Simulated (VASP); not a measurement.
**Molecular dynamics, with input and output: K₂PtH₄ (part 1 of 6)**

K₂PtH₄ (disordered cell, 14 atoms in the cell), computed with Kohn-Sham DFT of a periodic cell, PBE, VASP PAW PBE potentials, recommended, no spin polarisation (VASP 6.6.1).

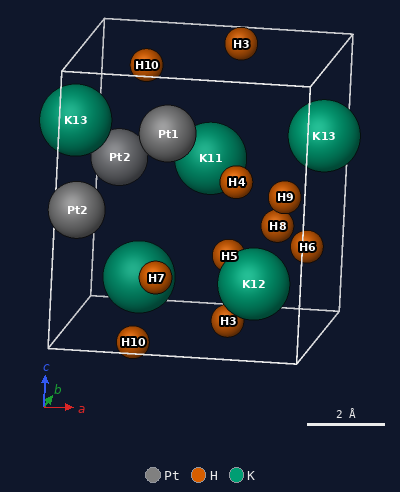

**Figure 1.** The input geometry (spheres-only view of the cell of the calculation, seen slightly off an axis; atoms are numbered from 1 in the order of the input). An atom can appear more than once, as a periodic image.

INCAR:
```
PREC = Accurate
ENCUT = 520
EDIFF = 1E-5
ISMEAR = -1
SIGMA = 0.05
LREAL = F
LASPH = T
NELM = 100
ALGO = Fast
ISIF = 2
LWAVE = F
LCHARG = T
GGA = PE
IBRION = 0
NSW = 30
POTIM = 0.25
TEBEG = 300.0
TEEND = 300.0
ISYM = 0
NELMIN = 4
RANDOM_SEED = 1620 0 0
MDALGO = 3
LANGEVIN_GAMMA = 10 10 10
```

KPOINTS:
```
regular mesh
0
Gamma
  2 3 2
```

POSCAR:
```
K2H4Pt
1.0
    6.8938750000     -0.7579790000     -0.2310550000
   -0.2034830000      5.5039540000      0.6465980000
    0.2903610000      0.9609410000      7.2005460000
Pt H K
2 8 4
Direct
    0.4076720000      0.1812140000      0.7640230000
    0.0861510000      0.0060530000      0.5037070000
    0.5825480000      0.8195260000      0.9763790000
    0.6797590000      0.2642050000      0.5880850000
    0.5960240000      0.6861400000      0.2377590000
    0.9011700000      0.7269450000      0.2796230000
    0.3906230000      0.1632430000      0.2469070000
    0.7598950000      0.8440020000      0.3241640000
    0.8159130000      0.6426850000      0.4689310000
    0.2867920000      0.3244560000      0.9767790000
    0.4922140000      0.7595650000      0.5690650000
    0.7625360000      0.3083680000      0.2168390000
    0.9996430000      0.4105920000      0.7455820000
    0.2291820000      0.7565650000      0.1270450000
```

Hardware: 1 thread of Intel Xeon (Granite Rapids), 64 GiB of memory available, shared host.

Launched with:
```bash
cat potpaw_PBE.64/Pt/POTCAR potpaw_PBE.64/H/POTCAR potpaw_PBE.64/K_sv/POTCAR > POTCAR
mpirun -np 1 vasp_std > vasp.out
```

OSZICAR:
```
N       E                     dE             d eps       ncg     rms          rms(c)
DAV:   1     0.403330765616E+03    0.40333E+03   -0.28315E+04   640   0.140E+03
DAV:   2    -0.341331813094E+01   -0.40674E+03   -0.39101E+03   784   0.351E+02
DAV:   3    -0.341554163938E+02   -0.30742E+02   -0.29791E+02   896   0.822E+01
DAV:   4    -0.356842942566E+02   -0.15289E+01   -0.15227E+01   968   0.172E+01
DAV:   5    -0.357643846005E+02   -0.80090E-01   -0.80085E-01   936   0.269E+00    0.113E+01
RMM:   6    -0.351466100056E+02    0.61777E+00   -0.46423E+00   640   0.697E+00    0.713E+00
RMM:   7    -0.341158184947E+02    0.10308E+01   -0.15350E+00   650   0.450E+00    0.465E+00
RMM:   8    -0.339706370140E+02    0.14518E+00   -0.62967E-01   689   0.221E+00    0.252E+00
RMM:   9    -0.339650251720E+02    0.56118E-02   -0.30857E-01   852   0.163E+00    0.123E+00
RMM:  10    -0.339684717577E+02   -0.34466E-02   -0.10323E-01   854   0.123E+00    0.672E-01
RMM:  11    -0.339648887849E+02    0.35830E-02   -0.26875E-02  1034   0.576E-01    0.288E-01
RMM:  12    -0.339653383006E+02   -0.44952E-03   -0.12728E-02  1130   0.346E-01    0.161E-01
RMM:  13    -0.339664314815E+02   -0.10932E-02   -0.62442E-03  1093   0.246E-01    0.833E-02
RMM:  14    -0.339670312339E+02   -0.59975E-03   -0.33815E-03  1092   0.187E-01    0.318E-02
RMM:  15    -0.339672642605E+02   -0.23303E-03   -0.19083E-03  1061   0.134E-01    0.207E-02
RMM:  16    -0.339673730311E+02   -0.10877E-03   -0.10025E-03  1020   0.971E-02    0.146E-02
RMM:  17    -0.339674323387E+02   -0.59308E-04   -0.54689E-04   965   0.693E-02    0.134E-02
RMM:  18    -0.339674622455E+02   -0.29907E-04   -0.27097E-04   936   0.491E-02    0.108E-02
RMM:  19    -0.339674769030E+02   -0.14658E-04   -0.10778E-04   737   0.361E-02    0.839E-03
RMM:  20    -0.339674830409E+02   -0.61379E-05   -0.75725E-05   670   0.274E-02
      1 T=   296. E= -.33432618E+02 F= -.33967483E+02 E0= -.33941211E+02  EK= 0.53487E+00 SP= 0.00E+00 SK= 0.00E+00
       N       E                     dE             d eps       ncg     rms          rms(c)
DAV:   1    -0.339707360101E+02   -0.32591E-02   -0.10847E-01   720   0.146E+00    0.951E-02
RMM:   2    -0.339707085525E+02    0.27458E-04   -0.12040E-03   644   0.181E-01    0.678E-02
RMM:   3    -0.339706526401E+02    0.55912E-04   -0.27912E-04   687   0.740E-02    0.341E-02
RMM:   4    -0.339706397993E+02    0.12841E-04   -0.84349E-05   732   0.326E-02    0.136E-02
RMM:   5    -0.339706401093E+02   -0.30994E-06   -0.28986E-05   490   0.180E-02
      2 T=   295. E= -.33436013E+02 F= -.33970640E+02 E0= -.33944381E+02  EK= 0.53463E+00 SP= 0.00E+00 SK= 0.00E+00
       N       E                     dE             d eps       ncg     rms          rms(c)
DAV:   1    -0.339846158051E+02   -0.13976E-01   -0.26580E-03   760   0.353E-01    0.160E-02
RMM:   2    -0.339846396976E+02   -0.23892E-04   -0.25244E-04   627   0.725E-02    0.160E-02
RMM:   3    -0.339846394969E+02    0.20064E-06   -0.45229E-05   577   0.269E-02    0.706E-03
RMM:   4    -0.339846405394E+02   -0.10425E-05   -0.15445E-05   388   0.126E-02
      3 T=   300. E= -.33442366E+02 F= -.33984641E+02 E0= -.33958414E+02  EK= 0.54227E+00 SP= 0.00E+00 SK= 0.00E+00
       N       E                     dE             d eps       ncg     rms          rms(c)
DAV:   1    -0.340109638928E+02   -0.26324E-01   -0.11313E-03   640   0.305E-01    0.176E-02
RMM:   2    -0.340109838293E+02   -0.19937E-04   -0.21983E-04   647   0.702E-02    0.170E-02
RMM:   3    -0.340109820017E+02    0.18276E-05   -0.48254E-05   598   0.281E-02    0.654E-03
RMM:   4    -0.340109826630E+02   -0.66123E-06   -0.14348E-05   424   0.134E-02
      4 T=   307. E= -.33455358E+02 F= -.34010983E+02 E0= -.33984814E+02  EK= 0.55563E+00 SP= 0.00E+00 SK= 0.00E+00
       N       E                     dE             d eps       ncg     rms          rms(c)
DAV:   1    -0.340482708418E+02   -0.37289E-01   -0.98871E-04   720   0.291E-01    0.120E-02
RMM:   2    -0.340482931241E+02   -0.22282E-04   -0.23561E-04   662   0.691E-02    0.132E-02
RMM:   3    -0.340482937576E+02   -0.63355E-06   -0.44862E-05   589   0.276E-02    0.551E-03
RMM:   4    -0.340482943561E+02   -0.59843E-06   -0.95396E-06   410   0.135E-02
      5 T=   324. E= -.33462665E+02 F= -.34048294E+02 E0= -.34022214E+02  EK= 0.58563E+00 SP= 0.00E+00 SK= 0.00E+00
       N       E                     dE             d eps       ncg     rms          rms(c)
DAV:   1    -0.340964041904E+02   -0.48110E-01   -0.12175E-03   680   0.313E-01    0.118E-02
RMM:   2    -0.340964247888E+02   -0.20598E-04   -0.24539E-04   645   0.725E-02    0.629E-03
RMM:   3    -0.340964284299E+02   -0.36411E-05   -0.40960E-05   565   0.270E-02    0.568E-03
RMM:   4    -0.340964287990E+02   -0.36917E-06   -0.84618E-06   394   0.130E-02
      6 T=   348. E= -.33466609E+02 F= -.34096429E+02 E0= -.34070457E+02  EK= 0.62982E+00 SP= 0.00E+00 SK= 0.00E+00
       N       E                     dE             d eps       ncg     rms          rms(c)
DAV:   1    -0.341563198145E+02   -0.59891E-01   -0.10440E-03   704   0.317E-01    0.122E-02
RMM:   2    -0.341563428644E+02   -0.23050E-04   -0.25589E-04   619   0.723E-02    0.639E-03
RMM:   3    -0.341563456539E+02   -0.27895E-05   -0.34436E-05   550   0.257E-02    0.490E-03
RMM:   4    -0.341563461091E+02   -0.45527E-06   -0.83177E-06   385   0.125E-02
      7 T=   374. E= -.33479548E+02 F= -.34156346E+02 E0= -.34130517E+02  EK= 0.67680E+00 SP= 0.00E+00 SK= 0.00E+00
       N       E                     dE             d eps       ncg     rms          rms(c)
DAV:   1    -0.342269457558E+02   -0.70600E-01   -0.13676E-03   728   0.336E-01    0.125E-02
RMM:   2    -0.342269718337E+02   -0.26078E-04   -0.30065E-04   620   0.757E-02    0.651E-03
RMM:   3    -0.342269753811E+02   -0.35475E-05   -0.41364E-05   532   0.272E-02    0.565E-03
RMM:   4    -0.342269762382E+02   -0.85705E-06   -0.13737E-05   409   0.132E-02
      8 T=   407. E= -.33490489E+02 F= -.34226976E+02 E0= -.34201340E+02  EK= 0.73649E+00 SP= 0.00E+00 SK= 0.00E+00
       N       E                     dE             d eps       ncg     rms          rms(c)
DAV:   1    -0.343092295245E+02   -0.82254E-01   -0.12406E-03   688   0.340E-01    0.954E-03
RMM:   2    -0.343092554345E+02   -0.25910E-04   -0.29044E-04   621   0.768E-02    0.519E-03
RMM:   3    -0.343092589164E+02   -0.34819E-05   -0.40463E-05   538   0.271E-02    0.430E-03
RMM:   4    -0.343092597726E+02   -0.85615E-06   -0.12005E-05   401   0.131E-02
      9 T=   451. E= -.33493852E+02 F= -.34309260E+02 E0= -.34283846E+02  EK= 0.81541E+00 SP= 0.00E+00 SK= 0.00E+00
       N       E                     dE             d eps       ncg     rms          rms(c)
DAV:   1    -0.344024937591E+02   -0.93235E-01   -0.14432E-03   688   0.353E-01    0.130E-02
RMM:   2    -0.344025256606E+02   -0.31902E-04   -0.37529E-04   623   0.855E-02    0.696E-03
RMM:   3    -0.344025292511E+02   -0.35906E-05   -0.45067E-05   538   0.287E-02    0.571E-03
RMM:   4    -0.344025301102E+02   -0.85903E-06   -0.12847E-05   412   0.136E-02
     10 T=   503. E= -.33492325E+02 F= -.34402530E+02 E0= -.34377396E+02  EK= 0.91021E+00 SP= 0.00E+00 SK= 0.00E+00
       N       E                     dE             d eps       ncg     rms          rms(c)
DAV:   1    -0.345082806758E+02   -0.10575E+00   -0.16230E-03   880   0.375E-01    0.110E-02
RMM:   2    -0.345083137662E+02   -0.33090E-04   -0.37702E-04   590   0.841E-02    0.616E-03
RMM:   3    -0.345083175397E+02   -0.37735E-05   -0.41672E-05   549   0.267E-02    0.559E-03
RMM:   4    -0.345083184052E+02   -0.86549E-06   -0.11130E-05   372   0.119E-02
     11 T=   567. E= -.33481412E+02 F= -.34508318E+02 E0= -.34483530E+02  EK= 0.10269E+01 SP= 0.00E+00 SK= 0.00E+00
       N       E                     dE             d eps       ncg     rms          rms(c)
DAV:   1    -0.346261750984E+02   -0.11786E+00   -0.13509E-03   728   0.378E-01    0.122E-02
RMM:   2    -0.346262064393E+02   -0.31341E-04   -0.36629E-04   611   0.842E-02    0.860E-03
RMM:   3    -0.346262093784E+02   -0.29391E-05   -0.42210E-05   548   0.280E-02    0.562E-03
RMM:   4    -0.346262101919E+02   -0.81351E-06   -0.11722E-05   394   0.124E-02
     12 T=   632. E= -.33483216E+02 F= -.34626210E+02 E0= -.34601819E+02  EK= 0.11430E+01 SP= 0.00E+00 SK= 0.00E+00
       N       E                     dE             d eps       ncg     rms          rms(c)
DAV:   1    -0.347547379548E+02   -0.12853E+00   -0.18113E-03   728   0.403E-01    0.127E-02
RMM:   2    -0.347547830674E+02   -0.45113E-04   -0.50675E-04   618   0.990E-02    0.880E-03
RMM:   3    -0.347547868897E+02   -0.38223E-05   -0.52523E-05   558   0.320E-02    0.599E-03
RMM:   4    -0.347547878623E+02   -0.97252E-06   -0.14043E-05   440   0.145E-02
     13 T=   697. E= -.33493317E+02 F= -.34754788E+02 E0= -.34730852E+02  EK= 0.12615E+01 SP= 0.00E+00 SK= 0.00E+00
       N       E                     dE             d eps       ncg     rms          rms(c)
DAV:   1    -0.348950097892E+02   -0.14022E+00   -0.20622E-03   784   0.423E-01    0.141E-02
RMM:   2    -0.348950611548E+02   -0.51366E-04   -0.58279E-04   611   0.103E-01    0.940E-03
RMM:   3    -0.348950660817E+02   -0.49269E-05   -0.59890E-05   546   0.326E-02    0.705E-03
RMM:   4    -0.348950673912E+02   -0.13096E-05   -0.17238E-05   422   0.148E-02
     14 T=   783. E= -.33478744E+02 F= -.34895067E+02 E0= -.34871671E+02  EK= 0.14163E+01 SP= 0.00E+00 SK= 0.00E+00
       N       E                     dE             d eps       ncg     rms          rms(c)
DAV:   1    -0.350477161633E+02   -0.15265E+00   -0.16931E-03   752   0.424E-01    0.131E-02
RMM:   2    -0.350477563895E+02   -0.40226E-04   -0.47515E-04   615   0.104E-01    0.871E-03
RMM:   3    -0.350477603459E+02   -0.39565E-05   -0.48128E-05   542   0.305E-02    0.661E-03
RMM:   4    -0.350477613571E+02   -0.10112E-05   -0.14382E-05   405   0.135E-02
     15 T=   883. E= -.33449287E+02 F= -.35047761E+02 E0= -.35024997E+02  EK= 0.15985E+01 SP= 0.00E+00 SK= 0.00E+00
       N       E                     dE             d eps       ncg     rms          rms(c)
DAV:   1    -0.352137385016E+02   -0.16598E+00   -0.17141E-03   720   0.429E-01    0.130E-02
RMM:   2    -0.352137806663E+02   -0.42165E-04   -0.49165E-04   611   0.987E-02    0.703E-03
RMM:   3    -0.352137845350E+02   -0.38687E-05   -0.42860E-05   517   0.297E-02    0.592E-03
RMM:   4    -0.352137854174E+02   -0.88238E-06   -0.11684E-05   391   0.133E-02
     16 T=   982. E= -.33436020E+02 F= -.35213785E+02 E0= -.35191746E+02  EK= 0.17778E+01 SP= 0.00E+00 SK= 0.00E+00
       N       E                     dE             d eps       ncg     rms          rms(c)
DAV:   1    -0.353895281065E+02   -0.17574E+00   -0.17184E-03   744   0.447E-01    0.163E-02
RMM:   2    -0.353895702759E+02   -0.42169E-04   -0.51835E-04   610   0.105E-01    0.124E-02
RMM:   3    -0.353895723835E+02   -0.21076E-05   -0.47962E-05   525   0.318E-02    0.702E-03
RMM:   4    -0.353895730805E+02   -0.69699E-06   -0.12488E-05   387   0.138E-02
     17 T=  1097. E= -.33404947E+02 F= -.35389573E+02 E0= -.35368318E+02  EK= 0.19846E+01 SP= 0.00E+00 SK= 0.00E+00
       N       E                     dE             d eps       ncg     rms          rms(c)
DAV:   1    -0.355752593283E+02   -0.18569E+00   -0.31488E-03   712   0.518E-01    0.198E-02
RMM:   2    -0.355753261598E+02   -0.66831E-04   -0.77131E-04   608   0.122E-01    0.110E-02
RMM:   3    -0.355753330020E+02   -0.68422E-05   -0.77994E-05   561   0.362E-02    0.847E-03
RMM:   4    -0.355753343942E+02   -0.13922E-05   -0.21182E-05   442   0.158E-02
     18 T=  1214. E= -.33378638E+02 F= -.35575334E+02 E0= -.35554884E+02  EK= 0.21967E+01 SP= 0.00E+00 SK= 0.00E+00
       N       E                     dE             d eps       ncg     rms          rms(c)
DAV:   1    -0.357690326110E+02   -0.19370E+00   -0.27415E-03   736   0.513E-01    0.190E-02
RMM:   2    -0.357691138864E+02   -0.81275E-04   -0.91666E-04   608   0.130E-01    0.123E-02
RMM:   3    -0.357691218876E+02   -0.80012E-05   -0.97066E-05   603   0.402E-02    0.786E-03
RMM:   4    -0.357691243091E+02   -0.24216E-05   -0.31505E-05   452   0.172E-02
     19 T=  1310. E= -.33398101E+02 F= -.35769124E+02 E0= -.35749471E+02  EK= 0.23710E+01 SP= 0.00E+00 SK= 0.00E+00
       N       E                     dE             d eps       ncg     rms          rms(c)
DAV:   1    -0.359679521559E+02   -0.19883E+00   -0.23908E-03   736   0.511E-01    0.149E-02
RMM:   2    -0.359680210240E+02   -0.68868E-04   -0.78868E-04   607   0.125E-01    0.941E-03
RMM:   3    -0.359680286678E+02   -0.76437E-05   -0.82134E-05   587   0.373E-02    0.875E-03
RMM:   4    -0.359680313047E+02   -0.26370E-05   -0.28223E-05   432   0.161E-02
     20 T=  1414. E= -.33408824E+02 F= -.35968031E+02 E0= -.35949124E+02  EK= 0.25592E+01 SP= 0.00E+00 SK= 0.00E+00
       N       E                     dE             d eps       ncg     rms          rms(c)
DAV:   1    -0.361721986114E+02   -0.20417E+00   -0.23681E-03   760   0.509E-01    0.215E-02
RMM:   2    -0.361722648172E+02   -0.66206E-04   -0.79719E-04   606   0.125E-01    0.145E-02
RMM:   3    -0.361722698683E+02   -0.50511E-05   -0.78293E-05   581   0.368E-02    0.932E-03
RMM:   4    -0.361722716877E+02   -0.18195E-05   -0.24469E-05   446   0.158E-02
     21 T=  1524. E= -.33415093E+02 F= -.36172272E+02 E0= -.36154023E+02  EK= 0.27572E+01 SP= 0.00E+00 SK= 0.00E+00
       N       E                     dE             d eps       ncg     rms          rms(c)
DAV:   1    -0.363772589029E+02   -0.20499E+00   -0.47373E-03   664   0.602E-01    0.244E-02
RMM:   2    -0.363773669212E+02   -0.10802E-03   -0.12049E-03   601   0.142E-01    0.102E-02
RMM:   3    -0.363773791638E+02   -0.12243E-04   -0.11875E-04   601   0.412E-02    0.922E-03
RMM:   4    -0.363773822204E+02   -0.30566E-05   -0.35664E-05   449   0.178E-02
     22 T=  1623. E= -.33441186E+02 F= -.36377382E+02 E0= -.36359692E+02  EK= 0.29362E+01 SP= 0.00E+00 SK= 0.00E+00
       N       E                     dE             d eps       ncg     rms          rms(c)
DAV:   1    -0.365811065975E+02   -0.20373E+00   -0.49789E-03   736   0.622E-01    0.224E-02
RMM:   2    -0.365812299204E+02   -0.12332E-03   -0.13586E-03   606   0.151E-01    0.158E-02
RMM:   3    -0.365812416882E+02   -0.11768E-04   -0.14136E-04   640   0.461E-02    0.116E-02
RMM:   4    -0.365812460587E+02   -0.43704E-05   -0.46522E-05   462   0.196E-02
     23 T=  1746. E= -.33422296E+02 F= -.36581246E+02 E0= -.36564012E+02  EK= 0.31590E+01 SP= 0.00E+00 SK= 0.00E+00
       N       E                     dE             d eps       ncg     rms          rms(c)
DAV:   1    -0.367847939202E+02   -0.20355E+00   -0.11959E-02   704   0.778E-01    0.381E-02
RMM:   2    -0.367849636247E+02   -0.16970E-03   -0.18938E-03   614   0.173E-01    0.205E-02
RMM:   3    -0.367849860073E+02   -0.22383E-04   -0.23936E-04   683   0.558E-02    0.189E-02
RMM:   4    -0.367849932448E+02   -0.72375E-05   -0.86874E-05   524   0.255E-02
     24 T=  1876. E= -.33390415E+02 F= -.36784993E+02 E0= -.36768061E+02  EK= 0.33946E+01 SP= 0.00E+00 SK= 0.00E+00
       N       E                     dE             d eps       ncg     rms          rms(c)
DAV:   1    -0.369851955614E+02   -0.20021E+00   -0.10424E-02   720   0.757E-01    0.392E-02
RMM:   2    -0.369853833932E+02   -0.18783E-03   -0.20921E-03   608   0.178E-01    0.230E-02
RMM:   3    -0.369854049253E+02   -0.21532E-04   -0.24559E-04   686   0.572E-02    0.192E-02
RMM:   4    -0.369854134833E+02   -0.85580E-05   -0.10368E-04   548   0.266E-02    0.149E-02
RMM:   5    -0.369854168306E+02   -0.33473E-05   -0.42521E-05   470   0.171E-02
     25 T=  1984. E= -.33395111E+02 F= -.36985417E+02 E0= -.36968624E+02  EK= 0.35903E+01 SP= 0.00E+00 SK= 0.00E+00
       N       E                     dE             d eps       ncg     rms          rms(c)
DAV:   1    -0.371800044032E+02   -0.19459E+00   -0.51047E-03   752   0.667E-01    0.367E-02
RMM:   2    -0.371801804090E+02   -0.17601E-03   -0.19759E-03   608   0.173E-01    0.127E-02
RMM:   3    -0.371801987205E+02   -0.18311E-04   -0.18343E-04   640   0.495E-02    0.110E-02
RMM:   4    -0.371802029229E+02   -0.42024E-05   -0.60533E-05   502   0.215E-02
     26 T=  2099. E= -.33381975E+02 F= -.37180203E+02 E0= -.37163386E+02  EK= 0.37982E+01 SP= 0.00E+00 SK= 0.00E+00
       N       E                     dE             d eps       ncg     rms          rms(c)
DAV:   1    -0.373700796949E+02   -0.18988E+00   -0.40527E-03   760   0.644E-01    0.292E-02
RMM:   2    -0.373702160974E+02   -0.13640E-03   -0.16499E-03   609   0.173E-01    0.224E-02
RMM:   3    -0.373702289751E+02   -0.12878E-04   -0.14560E-04   628   0.468E-02    0.187E-02
RMM:   4    -0.373702312203E+02   -0.22452E-05   -0.44464E-05   482   0.210E-02
     27 T=  2226. E= -.33342806E+02 F= -.37370231E+02 E0= -.37353211E+02  EK= 0.40274E+01 SP= 0.00E+00 SK= 0.00E+00
       N       E                     dE             d eps       ncg     rms          rms(c)
DAV:   1    -0.375526184537E+02   -0.18239E+00   -0.70923E-03   760   0.760E-01    0.445E-02
RMM:   2    -0.375528553784E+02   -0.23692E-03   -0.27100E-03   605   0.202E-01    0.132E-02
RMM:   3    -0.375528803067E+02   -0.24928E-04   -0.22547E-04   636   0.543E-02    0.105E-02
RMM:   4    -0.375528860870E+02   -0.57803E-05   -0.64988E-05   477   0.228E-02
     28 T=  2327. E= -.33341814E+02 F= -.37552886E+02 E0= -.37535508E+02  EK= 0.42111E+01 SP= 0.00E+00 SK= 0.00E+00
       N       E                     dE             d eps       ncg     rms          rms(c)
DAV:   1    -0.377240357279E+02   -0.17116E+00   -0.43678E-03   736   0.711E-01    0.292E-02
RMM:   2    -0.377242522436E+02   -0.21652E-03   -0.24436E-03   604   0.207E-01    0.236E-02
RMM:   3    -0.377242705249E+02   -0.18281E-04   -0.20223E-04   661   0.555E-02    0.215E-02
RMM:   4    -0.377242758037E+02   -0.52788E-05   -0.68990E-05   493   0.238E-02
     29 T=  2400. E= -.33380281E+02 F= -.37724276E+02 E0= -.37706363E+02  EK= 0.43440E+01 SP= 0.00E+00 SK= 0.00E+00
       N       E                     dE             d eps       ncg     rms          rms(c)
DAV:   1    -0.378818428111E+02   -0.15757E+00   -0.44084E-03   744   0.732E-01    0.328E-02
RMM:   2    -0.378820680307E+02   -0.22522E-03   -0.25365E-03   607   0.213E-01    0.201E-02
RMM:   3    -0.378820864154E+02   -0.18385E-04   -0.19497E-04   631   0.557E-02    0.165E-02
RMM:   4    -0.378820927927E+02   -0.63773E-05   -0.66929E-05   507   0.240E-02
     30 T=  2483. E= -.33388687E+02 F= -.37882093E+02 E0= -.37863530E+02  EK= 0.44934E+01 SP= 0.00E+00 SK= 0.00E+00
```

Parts of OUTCAR:
```
PREC = Accurate
   ENCUT = 520
   EDIFF = 1E-5
   ISMEAR = -1
   LREAL = F
   LASPH = T
   NELM = 100
   ISIF = 2
   GGA = PE
   IBRION = 0
   NSW = 30
   POTIM = 0.25
   TEBEG = 300.0
   ISYM = 0
   NELMIN = 4

 ion  position               nearest neighbor table
   1  0.408  0.181  0.764-  10 2.13   2 3.11  11 3.14  11 3.14  14 3.19  13 3.26
   2  0.086  0.006  0.504-   1 3.11  13 3.29  11 3.29  13 3.31  12 3.40  14 3.56
   3  0.583  0.820  0.976-
   4  0.680  0.264  0.588-
   5  0.596  0.686  0.238-
   6  0.901  0.727  0.280-
   7  0.391  0.163  0.247-
   8  0.760  0.844  0.324-
   9  0.816  0.643  0.469-
  10  0.287  0.324  0.977-   1 2.13
  11  0.492  0.760  0.569-   1 3.14   1 3.14   2 3.29  14 3.69  12 3.73  13 3.74
  12  0.763  0.308  0.217-   2 3.40  13 3.69  11 3.73  14 3.73
  13  1.000  0.411  0.746-   1 3.26   2 3.29   2 3.31  12 3.69  11 3.74
  14  0.229  0.757  0.127-   1 3.19   2 3.56  11 3.69  12 3.73
```

Cost: the PBE dynamics run behind this (14 atoms in its input) took 10 min of wall time on one MPI rank of Intel Xeon 6975P-C (Granite Rapids). The machine was shared with other jobs.
